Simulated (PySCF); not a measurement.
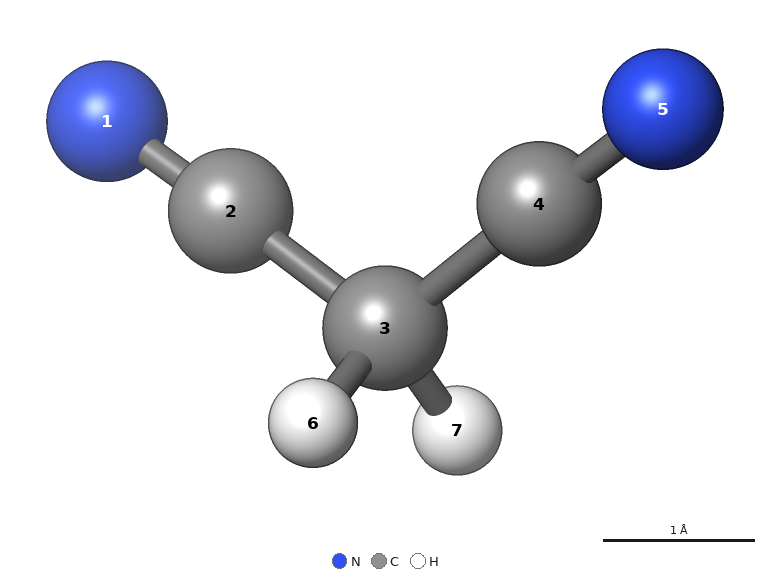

Computed geometry: PBE0-D3(BJ)/def2-SVP optimisation. No frequency run is at hand to confirm it as a minimum.

Give the bond lengths.

```csv
bond,length (Å),order
N1–C2,1.155,triple
C2–C3,1.461,single
C3–C4,1.461,single
C3–H6,1.103,single
C3–H7,1.103,single
C4–N5,1.155,triple
```

The PBE0-D3(BJ)/def2-SVP geometry optimisation behind this (7 atoms in its input) needed 12 s of wall time on one thread of Arm Neoverse V1, with a peak memory of 0.34 GiB. The host was shared, so the time is rough.
